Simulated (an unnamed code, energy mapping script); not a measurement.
# VS in a distorted zinc-blende structure: energy mapping under PBE+U (1.06 eV), part 2 of 3

Wanted: the magnetic order of VS in a distorted zinc-blende structure, its couplings and an estimate of its ordering temperature, by PBE+U (1.06 eV).

PBE with U = 1.06 eV on V d, ortho-atomic projectors; plane waves, U on orthogonalised atomic orbitals unless named otherwise, collinear spin, no spin–orbit coupling.

So far. Step 4 (Run 1 (parallel; cell A, 4 atoms)): The run ends ferromagnetic.

### 5. Run 2 (compensated +−; cell A, 4 atoms)

This order reverses 2 of the 4 neighbours at 3.73 Å, 4 of the 8 neighbours at 4.02 Å and 4 of the 4 neighbours at 5.28 Å, counted for an average magnetic atom.

input.yaml

```yaml
crystal:
  lattice:
    - [-2.639190453, 2.640361663, 0.0]
    - [-2.639190453, 0.0, -3.031390373]
    - [-5.278380906, -2.640361663, 3.031390373]
  atoms:
    - { symbol: V, position: [0.0, 0.0, 0.0], spin: 2.0 }
    - { symbol: V, position: [0.5, 0.5, 0.5], spin: -2.0 }
    - { symbol: S, position: [0.375, 0.375, 0.875] }
    - { symbol: S, position: [0.875, 0.875, 0.375] }
magnetization:
  spin_polarized: true
kpoints:
  mp_grid: { grid: [10, 9, 5] }
hamiltonian:
  xc: pbe
  hubbard:
    sites:
      - { species: V, l: d, u_eff: 1.06 }
      - { site: 0, l: d, u_eff: 1.06, starting_ns: [{ spin: up, occupation_matrix: v1_major }, { spin: down, occupation_matrix: v1_minor }] }
      - { site: 1, l: d, u_eff: 1.06, starting_ns: [{ spin: up, occupation_matrix: v1_minor }, { spin: down, occupation_matrix: v1_major }] }
    projectors: ortho-atomic
    occupation_matrices:
      v1_major:
        matrix:
          - [0.896, 0.0, 0.0, 0.0, 0.0]
          - [0.0, 0.476, 0.0, 0.0, 0.0]
          - [0.0, 0.0, 0.475, 0.0, 0.0]
          - [0.0, 0.0, 0.0, 0.915, 0.0]
          - [0.0, 0.0, 0.0, 0.0, 0.632]
      v1_minor:
        matrix:
          - [0.043, 0.0, 0.0, 0.0, 0.0]
          - [0.0, 0.113, 0.0, 0.0, 0.0]
          - [0.0, 0.0, 0.113, 0.0, 0.0]
          - [0.0, 0.0, 0.0, 0.037, 0.0]
          - [0.0, 0.0, 0.0, 0.0, 0.085]
scf:
  occupations: { method: fermi_dirac, width: 0.05 }
output:
  eigenvalues: true
  write_density: true
  write_potential: true
  elf: true
  volumetric_format: npy
```

Command:

```
$ dft run input.yaml --threads 4 --pin off --max-ram 8192MiB --backend cpu --events-out ev --progress --plain --runs-dir out
```

Numbers of over 12 decimals in the logs are rounded to 6 here.

What it wrote:

```text
[...]
Crystal: 4 atoms, lattice volume = 84.496 Å³
Basis set: ecut = 420 eV, 1649 PW (Γ)
Bands: 26, of which v1, the nominal top of the filled ones, is band 19 counted from 1 (18 counted from 0)
Symmetry: 1 space group operations
[...]
k-points: 226 of 450 (time reversal used)
[...]
Starting moments: Σ|m| = 4 μB on 2 of 4 sites
Starting magnetic order: antiferromagnet; a translation exchanges its spin sublattices: spin-degenerate at every k-point
[...]
the translation (0.5, 0.5, 0.5) carries every atom to within crystal.symmetry.tolerance of an atom of its element with the starting moment reversed, but both spin channels are solved: the dense FFT box has an odd point count along it
SCF iter   1: F=—  HF=-7630.127167 eV  |F-HF|=—  |Δ(HF+E_count)|=         —  Δρ=5.33e-2 (↑5.33e-2 ↓5.33e-2)  dr2=7.73e0  dr2_m=7.81e-1  M=0.000 μB ∫|m|=5.678 μB  β_m=1.00  ethr=3.10e-3  ⟨swp⟩=5.1  Hψ=46084  notcnv=0
[...]
SCF iter  15: F=—  HF=-7629.524479 eV  |F-HF|=—  |Δ(HF+E_count)|=   1.14e-4  Δρ=3.07e-4 (↑3.05e-4 ↓3.07e-4)  dr2=4.23e-7  dr2_m=7.24e-5  M=-0.000 μB ∫|m|=5.481 μB  β_m=0.30  ethr=2.80e-8  ⟨swp⟩=2.0  Hψ=18101  notcnv=0  defer=332
[...]
spin-set hold released at iteration 15 (site moments' squared step at or under half its running peak, from the soft ceiling on): the magnetisation degrees of freedom join the quasi-Newton model from the next iteration; the mixer history was flushed
SCF iter  16: F=—  HF=-7629.524553 eV  |F-HF|=—  |Δ(HF+E_count)|=   7.33e-5  Δρ=2.70e-4 (↑2.70e-4 ↓2.70e-4)  dr2=1.25e-6  dr2_m=5.59e-5  M=-0.000 μB ∫|m|=5.478 μB  β_m=0.45  ethr=1.11e-9  ⟨swp⟩=2.0  Hψ=20393  notcnv=0  defer=332
[...]
SCF iter  22: F=-7629.524707 eV  HF=-7629.524707 eV  |F-HF|=3.75e-9  |Δ(HF+E_count)|=   3.17e-8  Δρ=1.62e-6 (↑1.57e-6 ↓1.62e-6)  dr2=3.55e-9  dr2_m=9.53e-10  M=-0.000 μB ∫|m|=5.464 μB  ethr=2.63e-10  ⟨swp⟩=1.6  Hψ=35054  notcnv=0
SCF 1 converged in 22 iterations: F = -7629.524707 eV  dr2 = 3.55e-9
[...]
SCF converged after 22 iterations
Magnetization: -0.0001 μB (18.9999 up, 19.0001 down)
Absolute magnetization: 5.4639 μB (∫|ρ↑−ρ↓|, with the PAW one-centre terms)
[...]
Per-site moments (μB) at R_I (Å): [(2.086504, 0.991849), (-2.086576, 0.991849), (-0.059251, 0.991849), (0.059255, 0.991849)]
Free energy (F): -7629.524707 eV
[...]
Internal energy: -7629.499024 eV  (E = F + TS)
E sigma→0 (E₀):  -7629.511866 eV
Entropy (-TS):   -0.025683 eV (-6.421 meV/atom)
Fermi energy:    8.302960 eV
[...]
--- Specified on-site occupations, and those of the state reported ---
  electrons in the specified blocks: 7.5700 specified, 7.5913 found
[...]
--- Band table (eV; the first three rows and the last of 452) ---
  k-point 0 ↑: bands = [... 15 lower, 4.8422, 6.8527, 7.1553, 8.7453, 9.6519, 9.8294, 9.9224, 10.2510, ... 3 higher]
  k-point 1 ↑: bands = [... 15 lower, 4.8314, 6.8326, 7.1185, 8.8674, 9.5154, 9.8206, 10.1447, 10.5444, ... 3 higher]
  k-point 2 ↑: bands = [... 15 lower, 4.8105, 6.8006, 7.0611, 9.0596, 9.4646, 9.8013, 10.3360, 10.9362, ... 3 higher]
  k-point 225 ↓: bands = [... 15 lower, 4.5852, 7.0926, 7.3506, 7.8386, 8.3073, 8.9143, 9.8810, 10.1451, ... 3 higher]
Occupation matrices written to <dir>
```

Elapsed: 59 s, on 4 threads of Arm Neoverse V1, shared host; peak memory 1.1 GiB.

Spin moment in the sphere by atom:

```csv
atom,spin moment in the sphere (μB)
V1,2.09
V2,-2.09
S3,-0.06
S4,0.06
```

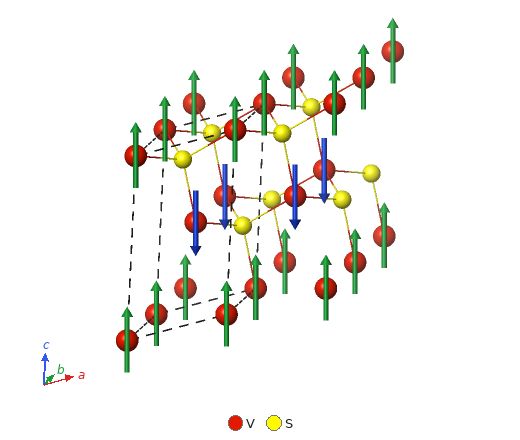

Spin moment in the sphere as arrows, the longest 2.09 μB. Up and down stand for the sign. Arrows give size and sign along the axis of quantisation, drawn up and down the page. The two directions have two colours. Bonds to atoms that aren't drawn are left out. 2×2×1 cells are drawn. Some periodic images of atoms are drawn too.

The run ends antiferromagnetic, 54.16 meV a magnetic atom above the parallel order of its cell (energies taken at zero occupation width, not the printed F).

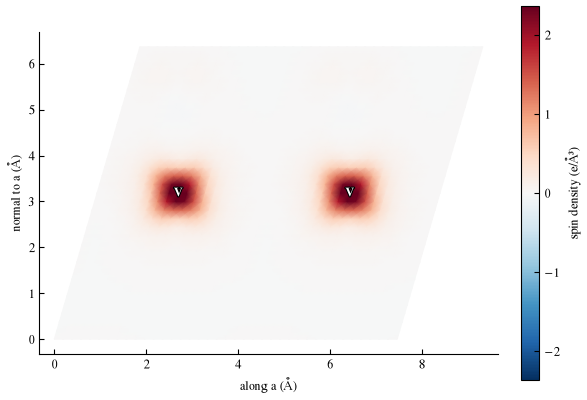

Spin density in the ac plane at fractional y = 0.000, with atoms of V within 0.2 Å of it. The map starts off the cell's origin, so that atoms lie inside it.

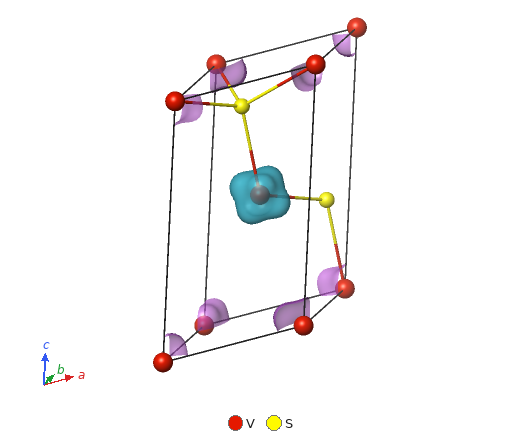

Surfaces of spin density = ±0.45 e/Å³, which hold about 50 % of the integral of its size. The two colours are the two signs. Bonds to atoms that aren't drawn are left out.

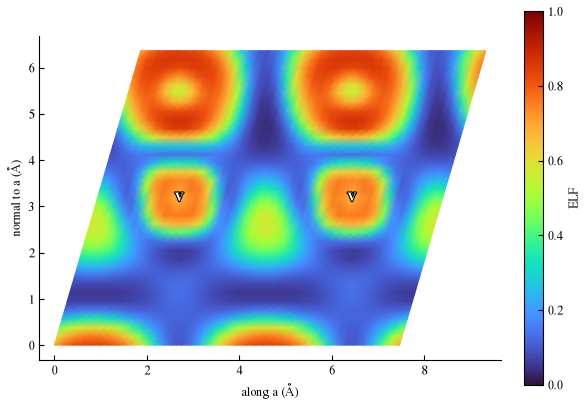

ELF in the ac plane at fractional y = 0.000, with atoms of V within 0.2 Å of it. It is the smooth field of the valence electrons, not physical close to the nuclei. The map starts off the cell's origin, so that atoms lie inside it.

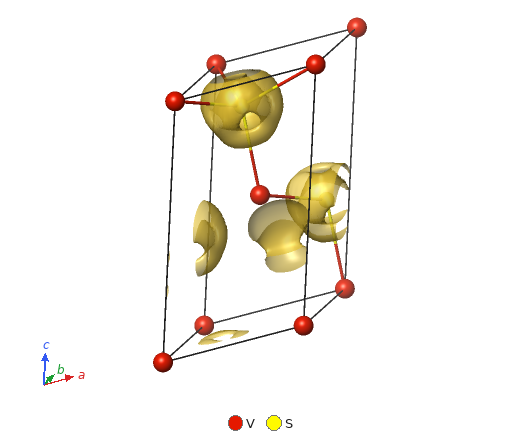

Surface of ELF = 0.81. Bonds to atoms that aren't drawn are left out.

### 6. A changed input

The input is changed once more, to see how this run answers a poor choice.

Changes to input.yaml since step 5:

```diff
@@ -15,3 +15,3 @@
 hamiltonian:
-  xc: pbe
+  xcs: pbe
   hubbard:
@@ -39,7 +39,4 @@
   occupations: { method: fermi_dirac, width: 0.05 }
+  max_iter: 60
 output:
   eigenvalues: true
-  write_density: true
-  write_potential: true
-  elf: true
-  volumetric_format: npy
```

What it wrote:

```text
Error: YAML parse error: error: line 16 column 3: unknown field `xcs`, expected one of xc, dispersion, noncollinear_xc, pseudopotentials, hubbard, deformation_potential_offset, integrals
  --> <input>:16:3
   |
14 |   mp_grid: { grid: [10, 9, 5] }
15 | hamiltonian:
16 |   xcs: pbe
   |   ^ unknown field `xcs`, expected one of xc, dispersion, noncollinear_xc, pseudopotentials, hubbard, deformation_potential_offset, integrals
17 |   hubbard:
18 |     sites:
   |
```

Elapsed: 0.02 s, on 4 threads; peak memory 0.021 GiB.

The program refused the input before any cycle.

The program's message: “Error: YAML parse error: error: line 16 column 3: unknown field `xcs`, expected one of xc, dispersion, noncollinear_xc, pseudopotentials, hubbard, deformation_potential_offset, integrals”

A key was misspelt on purpose.

### 7. Parallel start in cell B (4 atoms)

A new cell needs its own zero of energy.

This run holds the same structure in another cell (b 4.019 → 3.733 Å, c 6.635 → 6.063 Å, α 79.8 → 90.0°, β 73.7 → 90.0°, γ 62.3 → 90.0°).

input.yaml

```yaml
crystal:
  lattice:
    - [2.639190453, 2.640361663, 0.0]
    - [2.639190453, -2.640361663, 0.0]
    - [0.0, 0.0, -6.062780746]
  atoms:
    - { symbol: V, position: [0.5, 0.5, 0.5], spin: 2.0 }
    - { symbol: V, position: [0.0, 0.0, 0.0], spin: 2.0 }
    - { symbol: S, position: [0.0, 0.5, 0.25] }
    - { symbol: S, position: [0.5, 0.0, 0.75] }
magnetization:
  spin_polarized: true
kpoints:
  mp_grid: { grid: [9, 9, 5] }
hamiltonian:
  xc: pbe
  hubbard:
    sites:
      - { species: V, l: d, u_eff: 1.06 }
      - { site: 0, l: d, u_eff: 1.06, starting_ns: [{ spin: up, occupation_matrix: v1_major }, { spin: down, occupation_matrix: v1_minor }] }
      - { site: 1, l: d, u_eff: 1.06, starting_ns: [{ spin: up, occupation_matrix: v1_major }, { spin: down, occupation_matrix: v1_minor }] }
    projectors: ortho-atomic
    occupation_matrices:
      v1_major:
        matrix:
          - [0.896, 0.0, 0.0, 0.0, 0.0]
          - [0.0, 0.476, 0.0, 0.0, 0.0]
          - [0.0, 0.0, 0.475, 0.0, 0.0]
          - [0.0, 0.0, 0.0, 0.915, 0.0]
          - [0.0, 0.0, 0.0, 0.0, 0.632]
      v1_minor:
        matrix:
          - [0.043, 0.0, 0.0, 0.0, 0.0]
          - [0.0, 0.113, 0.0, 0.0, 0.0]
          - [0.0, 0.0, 0.113, 0.0, 0.0]
          - [0.0, 0.0, 0.0, 0.037, 0.0]
          - [0.0, 0.0, 0.0, 0.0, 0.085]
scf:
  occupations: { method: fermi_dirac, width: 0.05 }
output:
  eigenvalues: true
```

What it wrote:

```text
[...]
Crystal: 4 atoms, lattice volume = 84.496 Å³
Basis set: ecut = 420 eV, 1669 PW (Γ)
Bands: 26, of which v1, the nominal top of the filled ones, is band 19 counted from 1 (18 counted from 0)
Symmetry: 8 space group operations
[...]
k-points: 75 of 405 (time reversal used)
[...]
Starting moments: Σ|m| = 4 μB on 2 of 4 sites
[...]
k-point 0 ↑: bands = [... 15 lower, 4.8762, 6.5169, 6.6418, 7.1270, 7.2625, 7.5576, 8.4751, 8.4768, ... 8 higher]
  k-point 1 ↑: bands = [... 15 lower, 4.7883, 6.3741, 6.5825, 7.2895, 7.5282, 7.5783, 8.6889, 8.6910, ... 8 higher]
  k-point 2 ↑: bands = [... 15 lower, 4.5898, 6.3294, 6.4401, 7.3614, 7.4525, 8.4361, 9.2457, 9.2481, ... 8 higher]
  k-point 74 ↓: bands = [... 15 lower, 4.5161, 8.8692, 8.8909, 10.1531, 10.2023, 10.8777, 10.9914, 11.4138, ... 8 higher]
Occupation matrices written to <dir>
[key lines of the parts left out:]
SCF converged after 14 iterations
Magnetization: 5.9876 μB (21.9938 up, 16.0062 down)
Free energy (F): -7629.632753 eV
Fermi energy:    8.658391 eV
```

Elapsed: 19 s, on 4 threads; peak memory 0.6 GiB.

The run ends ferromagnetic. For each magnetic atom its energy differs from the parallel run of the first cell by -0.23 meV, an error that one common reference would have brought in.

### 8. Order 4: compensated +−, cell B of 4 atoms

This order reverses 0 of the 4 neighbours at 3.73 Å, 8 of the 8 neighbours at 4.02 Å and 0 of the 4 neighbours at 5.28 Å, counted for an average magnetic atom.

Changes to input.yaml since step 7:

```diff
@@ -7,3 +7,3 @@
     - { symbol: V, position: [0.5, 0.5, 0.5], spin: 2.0 }
-    - { symbol: V, position: [0.0, 0.0, 0.0], spin: 2.0 }
+    - { symbol: V, position: [0.0, 0.0, 0.0], spin: -2.0 }
     - { symbol: S, position: [0.0, 0.5, 0.25] }
@@ -20,3 +20,3 @@
       - { site: 0, l: d, u_eff: 1.06, starting_ns: [{ spin: up, occupation_matrix: v1_major }, { spin: down, occupation_matrix: v1_minor }] }
-      - { site: 1, l: d, u_eff: 1.06, starting_ns: [{ spin: up, occupation_matrix: v1_major }, { spin: down, occupation_matrix: v1_minor }] }
+      - { site: 1, l: d, u_eff: 1.06, starting_ns: [{ spin: up, occupation_matrix: v1_minor }, { spin: down, occupation_matrix: v1_major }] }
     projectors: ortho-atomic
```

What it wrote:

```text
[...]
Crystal: 4 atoms, lattice volume = 84.496 Å³
Basis set: ecut = 420 eV, 1669 PW (Γ)
Bands: 26, of which v1, the nominal top of the filled ones, is band 19 counted from 1 (18 counted from 0)
Symmetry: 4 space group operations
[...]
k-points: 75 of 405 (time reversal used)
[...]
Starting moments: Σ|m| = 4 μB on 2 of 4 sites
[...]
k-point 0 ↑: bands = [... 15 lower, 5.0045, 6.7998, 7.1909, 7.3692, 9.1513, 9.1523, 9.5182, 10.1980, ... 3 higher]
  k-point 1 ↑: bands = [... 15 lower, 4.9507, 6.7041, 7.1925, 7.5662, 9.3012, 9.3026, 9.7160, 10.4206, ... 3 higher]
  k-point 2 ↑: bands = [... 15 lower, 4.8461, 6.6132, 7.1951, 7.8141, 9.6165, 9.6177, 10.1180, 10.7013, ... 3 higher]
  k-point 74 ↓: bands = [... 15 lower, 4.3034, 7.3181, 7.5262, 7.5489, 7.9085, 8.2826, 9.8259, 9.8343, ... 3 higher]
Occupation matrices written to <dir>
[key lines of the parts left out:]
SCF converged after 21 iterations
Magnetization: 0.0000 μB (19.0000 up, 19.0000 down)
Free energy (F): -7629.458173 eV
Fermi energy:    8.210137 eV
```

Elapsed: 19 s, on 4 threads; peak memory 0.57 GiB.

The run ends antiferromagnetic, 86.59 meV a magnetic atom above the parallel order of its cell (energies taken at zero occupation width, not the printed F).

### 9. Order 5: parallel, cell C of 4 atoms

The parallel order again, as the reference for this cell.

This run holds the same structure in another cell (a 3.733 → 4.020 Å, b 3.733 → 4.020 Å, c 6.063 → 5.278 Å, γ 90.0 → 97.9°).

input.yaml

```yaml
crystal:
  lattice:
    - [0.0, 2.640361663, 3.031390373]
    - [0.0, 2.640361663, -3.031390373]
    - [-5.278380906, 0.0, 0.0]
  atoms:
    - { symbol: V, position: [0.0, 0.0, 0.0], spin: 2.0 }
    - { symbol: V, position: [0.5, 0.5, 0.5], spin: 2.0 }
    - { symbol: S, position: [0.5, 0.0, 0.75] }
    - { symbol: S, position: [0.0, 0.5, 0.25] }
magnetization:
  spin_polarized: true
kpoints:
  mp_grid: { grid: [8, 8, 6] }
hamiltonian:
  xc: pbe
  hubbard:
    sites:
      - { species: V, l: d, u_eff: 1.06 }
      - { site: 0, l: d, u_eff: 1.06, starting_ns: [{ spin: up, occupation_matrix: v1_major }, { spin: down, occupation_matrix: v1_minor }] }
      - { site: 1, l: d, u_eff: 1.06, starting_ns: [{ spin: up, occupation_matrix: v1_major }, { spin: down, occupation_matrix: v1_minor }] }
    projectors: ortho-atomic
    occupation_matrices:
      v1_major:
        matrix:
          - [0.896, 0.0, 0.0, 0.0, 0.0]
          - [0.0, 0.476, 0.0, 0.0, 0.0]
          - [0.0, 0.0, 0.475, 0.0, 0.0]
          - [0.0, 0.0, 0.0, 0.915, 0.0]
          - [0.0, 0.0, 0.0, 0.0, 0.632]
      v1_minor:
        matrix:
          - [0.043, 0.0, 0.0, 0.0, 0.0]
          - [0.0, 0.113, 0.0, 0.0, 0.0]
          - [0.0, 0.0, 0.113, 0.0, 0.0]
          - [0.0, 0.0, 0.0, 0.037, 0.0]
          - [0.0, 0.0, 0.0, 0.0, 0.085]
scf:
  occupations: { method: fermi_dirac, width: 0.05 }
output:
  eigenvalues: true
```

What it wrote:

```text
[...]
Crystal: 4 atoms, lattice volume = 84.496 Å³
Basis set: ecut = 420 eV, 1647 PW (Γ)
Bands: 26, of which v1, the nominal top of the filled ones, is band 19 counted from 1 (18 counted from 0)
Symmetry: 8 space group operations
[...]
k-points: 84 of 384 (time reversal used)
[...]
Starting moments: Σ|m| = 4 μB on 2 of 4 sites
[...]
k-point 0 ↑: bands = [... 15 lower, 4.3489, 6.6441, 7.0494, 7.1559, 7.2626, 7.8831, 8.3407, 8.7070, ... 8 higher]
  k-point 1 ↑: bands = [... 15 lower, 4.3501, 6.6847, 6.7975, 7.2106, 7.2963, 8.2600, 8.4047, 8.9114, ... 8 higher]
  k-point 2 ↑: bands = [... 15 lower, 4.3239, 6.7069, 6.7795, 7.0895, 7.2183, 8.6735, 9.0982, 9.3805, ... 8 higher]
  k-point 83 ↓: bands = [... 15 lower, 4.6342, 8.9947, 8.9947, 9.7462, 9.7462, 10.9284, 10.9284, 11.0558, ... 8 higher]
Occupation matrices written to <dir>
[key lines of the parts left out:]
SCF converged after 14 iterations
Magnetization: 5.9889 μB (21.9944 up, 16.0056 down)
Free energy (F): -7629.632610 eV
Fermi energy:    8.651717 eV
```

It took 20 s on 4 threads; peak memory 0.63 GiB; 76 s of CPU time.

The run ends ferromagnetic. For each magnetic atom its energy differs from the parallel run of the first cell by -0.19 meV, an error that one common reference would have brought in.

### 10. Order 6: compensated +−, cell C of 4 atoms

This order reverses 4 of the 4 neighbours at 3.73 Å, 4 of the 8 neighbours at 4.02 Å and 0 of the 4 neighbours at 5.28 Å, counted for an average magnetic atom.

Changes to input.yaml since step 9:

```diff
@@ -7,3 +7,3 @@
     - { symbol: V, position: [0.0, 0.0, 0.0], spin: 2.0 }
-    - { symbol: V, position: [0.5, 0.5, 0.5], spin: 2.0 }
+    - { symbol: V, position: [0.5, 0.5, 0.5], spin: -2.0 }
     - { symbol: S, position: [0.5, 0.0, 0.75] }
@@ -20,3 +20,3 @@
       - { site: 0, l: d, u_eff: 1.06, starting_ns: [{ spin: up, occupation_matrix: v1_major }, { spin: down, occupation_matrix: v1_minor }] }
-      - { site: 1, l: d, u_eff: 1.06, starting_ns: [{ spin: up, occupation_matrix: v1_major }, { spin: down, occupation_matrix: v1_minor }] }
+      - { site: 1, l: d, u_eff: 1.06, starting_ns: [{ spin: up, occupation_matrix: v1_minor }, { spin: down, occupation_matrix: v1_major }] }
     projectors: ortho-atomic
```

What it wrote:

```text
[...]
Crystal: 4 atoms, lattice volume = 84.496 Å³
Basis set: ecut = 420 eV, 1647 PW (Γ)
Bands: 26, of which v1, the nominal top of the filled ones, is band 19 counted from 1 (18 counted from 0)
Symmetry: 4 space group operations
[...]
k-points: 84 of 384 (time reversal used)
[...]
Starting moments: Σ|m| = 4 μB on 2 of 4 sites
[...]
k-point 0 ↑: bands = [... 15 lower, 4.5199, 6.8522, 7.2290, 7.7686, 9.1091, 9.3602, 9.8571, 10.2769, ... 3 higher]
  k-point 1 ↑: bands = [... 15 lower, 4.5354, 6.8608, 7.0414, 8.1344, 9.1311, 9.4879, 10.0499, 10.3778, ... 3 higher]
  k-point 2 ↑: bands = [... 15 lower, 4.5601, 6.8772, 6.8913, 8.6132, 9.2685, 9.6640, 10.2262, 10.6902, ... 3 higher]
  k-point 83 ↓: bands = [... 15 lower, 4.4986, 7.1888, 7.2715, 7.5279, 7.6196, 8.1508, 9.8730, 9.9155, ... 3 higher]
Occupation matrices written to <dir>
[key lines of the parts left out:]
SCF converged after 16 iterations
Magnetization: 0.0000 μB (19.0000 up, 19.0000 down)
Free energy (F): -7629.456983 eV
Fermi energy:    8.243634 eV
```

Wall time 16 s (4 threads); peak memory 0.6 GiB.

The run ends antiferromagnetic, 87.73 meV a magnetic atom above the parallel order of its cell (energies taken at zero occupation width, not the printed F).

[end of part 2 of 3]

[Logs and program files are shortened in this print: banners, set-up blocks, solver, clock and traceback lines can be left out without a mark of their own.]

[Logs are printed without paths, hosts, clocks, repeated set-up lines and the standing remarks that a program may print on its own settings, such as how far it seeks lower states.]

[Hosts, paths, dates, database ids (printed as entryN), source tags and the programs' standing remarks are cut or masked in the printed files.]

[Where a cell is said to come from a database of computed structures, the database is the Materials Project.]
